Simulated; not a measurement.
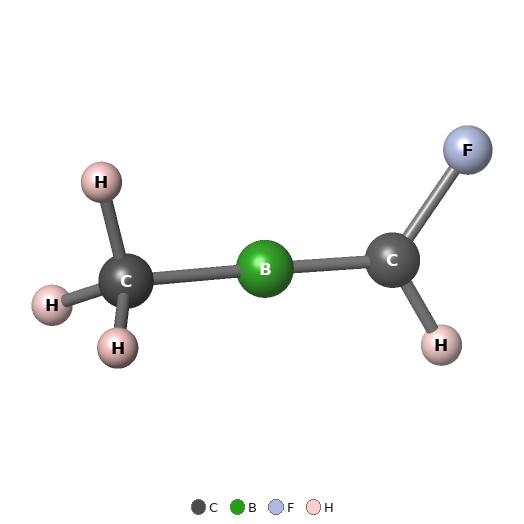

Computed geometry: PBE0-D4/def2-TZVP optimisation. No frequency run is at hand to confirm it as a minimum. Method: RKS B3LYP-D4/def2-TZVPP.

Computed properties:

The species is C₂H₄BF (`CB=CF`).
- dispersion correction: −16.3 kJ/mol

The B3LYP-D4/def2-TZVPP run behind this (8 atoms in its input) took 2.3 s of wall time on 2 threads of Arm Neoverse V1. The host was shared, so the time is rough. The program was a development build.
